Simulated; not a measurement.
# What ReS2 monolayer (2H) distorts into, part 3 of 3

Wanted: the energy along a soft mode of ReS2 monolayer (2H) and the structure at the end.

DFT PBEsol, scalar-relativistic, plane waves, PAW; PAW set soft_1.

So far. Step 5 (Energy along the mode, all amplitudes (two of the runs …): The lowest of the steps tried is at 0.14 Å, 14.8 meV/atom below the parent; the bottom of the well need not coincide with a step. Step 7 (The new phase in its own primitive cell): The largest force component left is 0.34 meV/Å, within the tolerances set.

## 8. Modes of the new phase, k-mesh 9×9×1

A relaxed structure may still be a saddle point, so its zone-centre modes are computed. No field response is asked, since the mesh shows no gap.

Contents of input.yaml:

```yaml
crystal:
  lattice:
    - [-1.0e-10, -5.3485654978, 0.0]
    - [-4.6319935949, -2.6742827488, 0.0]
    - [0.0, 0.0, -30.0]
  atoms:
    - { symbol: Re, position: [0.3333333333, 0.6294380574, 0.6666666667] }
    - { symbol: Re, position: [0.9627713907, 0.3705619426, 0.6666666667] }
    - { symbol: Re, position: [0.7038952759, 0.0, 0.6666666667] }
    - { symbol: S, position: [0.6666666667, 0.3333333333, 0.6104846089] }
    - { symbol: S, position: [0.3333333333, 1.0, 0.6203423793] }
    - { symbol: S, position: [0.0, 0.6666666667, 0.6104846089] }
    - { symbol: S, position: [0.6666666667, 0.3333333333, 0.7228487244] }
    - { symbol: S, position: [0.3333333333, 1.0, 0.712990954] }
    - { symbol: S, position: [0.0, 0.6666666667, 0.7228487244] }
  periodic: [true, true, false]
kpoints:
  mp_grid: { grid: [9, 9, 1] }
hamiltonian:
  xc: pbesol
  pseudopotentials: { kind: paw, paw: { folder: soft_1 }, xc_functional: pbe }
scf:
  occupations: { method: methfessel_paxton, width: 0.2 }
output:
  eigenvalues: true
phonons:
  method: dfpt
```

Started as:

```
$ dft run input.yaml --threads 4 --pin off --max-ram 16384MiB --backend cpu --events-out ev --progress --plain --runs-dir out
```

Numbers of over 12 decimals in the logs are rounded to 6 here.

Log:

```text
[...]
Crystal: 9 atoms, lattice volume = 743.236 Å³
Basis set: ecut = 420 eV, 14495 PW (Γ), exchange–correlation on 72×72×432 points (8 copies of the dense FFT grid, shifted against one another)
Bands: 50, of which v1, the nominal top of the filled ones, is band 41 counted from 1 (40 counted from 0)
Symmetry: 12 space group operations
k-points: 41 of 81 (irreducible under 1 space group operation, time reversal used)
[...]
SCF iter   1: F=—  HF=-37528.611803 eV  |F-HF|=—  |Δ(HF+E_count)|=         —  Δρ=1.98e-2  dr2=2.85e0  ethr=3.10e-3  ⟨swp⟩=16.5  Hψ=15716  notcnv=0
[...]
SCF iter  12: F=-37527.680965 eV  HF=-37527.680965 eV  |F-HF|=1.82e-10  |Δ(HF+E_count)|=   1.24e-9  S|Δr|=    0.00e0  Δρ=1.86e-8  dr2=2.48e-12  ethr=1.00e-12  ⟨swp⟩=25.9  Hψ=18977  notcnv=0
SCF 1 converged in 12 iterations: F = -37527.680965 eV  dr2 = 2.48e-12
[...]
DFPT response loops at Γ: preconditioner auto → none (partly filled bands, converged f_vac=0.763); β = 0.50; Broyden in place of MSR1
SCF converged after 12 iterations
[...]
Free energy (F): -37527.680965 eV
[...]
Internal energy: -37527.666062 eV  (E = F + TS)
E sigma→0 (E₀):  -37527.677239 eV
Entropy (-TS):   -0.014903 eV (-1.656 meV/atom)
Fermi energy:    -4.447189 eV
[...]
--- Band table (eV; the first three rows and the last of 41) ---
  k-point 0: bands = [... 37 lower, -6.9573, -6.9573, -4.6895, -4.6895, -3.4816, -3.4816, -3.3394, -3.1158, ... 5 higher]
  k-point 1: bands = [... 37 lower, -7.0697, -6.9298, -4.6366, -4.5865, -3.4574, -3.3982, -3.3278, -3.2092, ... 5 higher]
  k-point 2: bands = [... 37 lower, -6.9535, -6.9261, -4.6547, -4.4171, -3.6200, -3.4427, -3.2796, -3.1322, ... 5 higher]
  k-point 40: bands = [... 37 lower, -7.0355, -6.9339, -4.8864, -4.3252, -4.1819, -3.6704, -3.5094, -3.4850, ... 5 higher]
--- Phonons (Γ-DFPT): 6 representative perturbations + reference, on 41 of 81 k-points (Σ response iterations 34) ---
  k mesh reduced under 1 symmetry operation, with k and −k counted as one. Each operation leaves every solved perturbation unchanged. A smaller set is not used because it would not reduce the number of displacements times k-points to solve
  ASR residual: 1.172e-4 → 0.000e0 eV/Å²; symmetrization residual: 1.084e-5 eV/Å²
  ASR residual per site (eV/Å²): 1.05e-4 1.05e-4 1.17e-4 1.84e-5 2.90e-5 1.84e-5 1.84e-5 2.90e-5 1.84e-5
  Γ frequencies (cm⁻¹): -122.62 -32.92 -32.92 0.00 0.00 0.00 141.31 141.31 141.79 256.48 259.76 259.76 281.46 281.46 289.60 289.60 316.47 316.47 320.93 325.50 325.50 332.57 336.42 340.28 346.13 346.13 391.45
  non-analytic LO–TO correction: not included (Born effective charges unavailable; polar crystals: no LO–TO splitting at Γ)
```

Elapsed: 8.3 min, on 4 threads of Arm Neoverse V1, shared host; peak memory 4.7 GiB; 32 min of CPU time.

This step gave:

```
sum-rule residual before enforcement                    : 1.17e-4 eV/Å²
highest optical mode at the zone centre (no LO-TO term) : 391.4 cm⁻¹
lowest optical zone-centre mode                         : -122.6 cm⁻¹
```

Patterns of degenerate modes are one choice out of their space. Modes at Γ, with each element's share of the kinetic energy (negative means imaginary):

| mode | frequency (cm⁻¹) | symmetry | Re % | S % |
| --- | --- | --- | --- | --- |
| 1 | -122.6 | A2' | 94 | 6 |
| 2 | -32.9 | E' | 81 | 19 |
| 3 | -32.9 | E' | 81 | 19 |
| 4 | 0.0 | acoustic | 74 | 26 |
| 5 | 0.0 | acoustic | 74 | 26 |
| 6 | 0.0 | acoustic | 74 | 26 |
| 7 | 141.3 | E'' | 72 | 28 |
| 8 | 141.3 | E'' | 72 | 28 |
| 9 | 141.8 | A1' | 86 | 14 |
| 10 | 256.5 | A2'' | 3 | 97 |
| 11 | 259.8 | E'' | 6 | 94 |
| 12 | 259.8 | E'' | 6 | 94 |
| 13 | 281.5 | E' | 21 | 79 |
| 14 | 281.5 | E' | 21 | 79 |
| 15 | 289.6 | E'' | 3 | 97 |
| 16 | 289.6 | E'' | 3 | 97 |
| 17 | 316.5 | E' | 4 | 96 |
| 18 | 316.5 | E' | 4 | 96 |
| 19 | 320.9 | A2'' | 23 | 77 |
| 20 | 325.5 | E'' | 19 | 81 |
| 21 | 325.5 | E'' | 19 | 81 |
| 22 | 332.6 | A2' | 6 | 94 |
| 23 | 336.4 | A1' | 12 | 88 |
| 24 | 340.3 | A1'' | 0 | 100 |
| 25 | 346.1 | E' | 20 | 80 |
| 26 | 346.1 | E' | 20 | 80 |
| 27 | 391.4 | A1' | 3 | 97 |

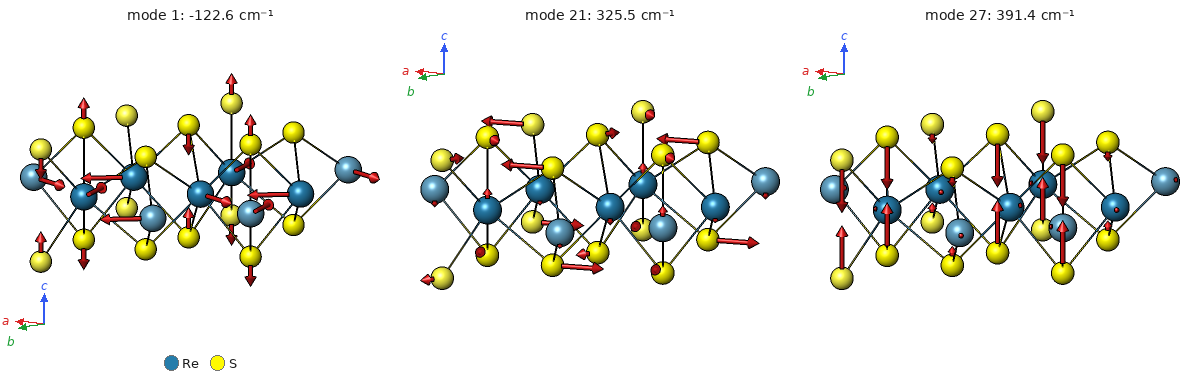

Displacement patterns of modes 1, 21 and 27 at Γ; arrows are exaggerated. Some periodic images of atoms are drawn too.

Before it was imposed, the acoustic sum rule was missed by 1.2e-4 eV/Å². Small misses are needed for a sound result but don't prove that mesh and cutoff are converged. The lowest optical mode is imaginary, 122.6i cm⁻¹, so the energy falls along it.

## 9. The phases reached

The phases reached along the modes that were followed are set side by side.

Energies are those of the first relaxation, on the mesh of the frozen mode; space group, volume and gap are those of the last relaxation. Phases, by row:

| mode frozen in | space group | energy from parent (meV/atom) | volume (Å³/atom) | gap on mesh (eV) | lowest zone-centre optical mode (cm⁻¹) | largest shift (Å) |
| --- | --- | --- | --- | --- | --- | --- |
| parent | P-6m2 | 0 | 78.07 | 0 | – | – |
| q = (0, -0.5, 0), 221i cm⁻¹ | Pmm2 | -107.4 | 84.19 | 0 | 143.3 | 0.272 |
| q = (0.333, 0.333, 0), 131i cm⁻¹ | P-62m | -36.55 | 82.58 | 0 | -122.6 | 0.276 |

## 10. Summary of results

| Property | Result |
| --- | --- |
| unstable mode of the parent | q = (0.333, 0.333, 0), 131i cm⁻¹ |
| depth at the lowest point sampled | 14.8 meV/atom |
| largest atomic shift at that point | 0.14 Å |
| space group reached (within 0.01 Å) | P-62m |
| energy gained over the parent (first relaxation, on the mesh of the frozen mode) | 36.6 meV/atom |
| area per atom, phase reached | 2.75 Å² |
| lowest optical zone-centre mode, phase reached | -123 cm⁻¹ |
| highest optical mode at the zone centre (no LO-TO term), phase reached | 391 cm⁻¹ |

What this shows: Along this mode the structure falls into P-62m, 36.6 meV/atom below the parent. At the parent's cell the well is 14.81 meV/atom deep on the steps tried, with its lowest point at a shift of 0.14 Å. Relaxing atoms and cell changes the gain by +21.74 meV/atom against the lowest step (energies at zero smearing). The new phase still has an imaginary mode at the zone centre of its cell, so it is a saddle point on the way to a lower structure. Of the 2 patterns followed to their end from this parent, this one ends 70.8 meV/atom above the lowest, Pmm2. Each path keeps the symmetry of its pattern, so a lower phase may lie along a pattern not tried. With no gap, or one that is small against the smearing, the frequencies hang on the k mesh and the smearing, most of all near Kohn anomalies. The phonon runs are without spin polarisation, although the cell has an odd electron count. In a sheet or slab the interpolated bending branch near Γ is rough, since the rotational sum rule isn't imposed. Spin-orbit coupling is left out, which can matter for the heavy elements here. The PAW files were made for PBE and serve the other functionals too. A phonon run warned that its eigensolver left some bands unconverged in a pass. The starting cell was built on a prototype and not taken from a measurement.

[Logs are printed without paths, hosts, clocks, repeated set-up lines and the standing remarks that a program may print on its own settings, such as how far it seeks lower states.]

[Hosts, paths, dates, database ids (printed as entryN), source tags and the programs' standing remarks are cut or masked in the printed files.]
